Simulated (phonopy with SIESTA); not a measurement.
# Vibrational modes of PbO₂

A single layer of PbO₂ with a hexagonal cell, 2.5 Å from its lowest to its highest nuclei, with a = 3.237 Å in the plane. The arrows show how the atoms move in two of the vibrations at the zone centre; half a period later all arrows turn round. Modes computed with LDA in SIESTA and phonopy by finite displacements in a 1 × 1 × 1 supercell (15 × 15 × 1 k-points for the unit cell).

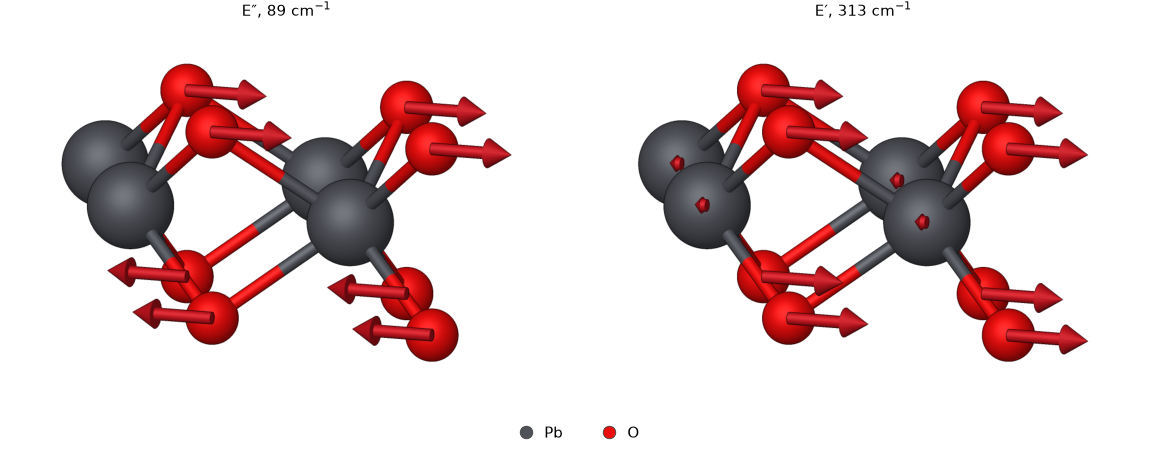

- The E″ mode at 89 cm⁻¹ is twofold, so the motion can also point elsewhere; in it only O atoms move.
- The E′ mode at 313 cm⁻¹ is twofold, so the motion can also point elsewhere; in it O has 87 % of the kinetic energy.

Cost of the run (SIESTA, forces on displaced supercells, LDA, PbO2, 3 atoms, k-mesh 15×15×1, basis TZP, supercell 1×1×1): 2.9 min of wall time on 2 threads of Arm Neoverse V1, shared host.
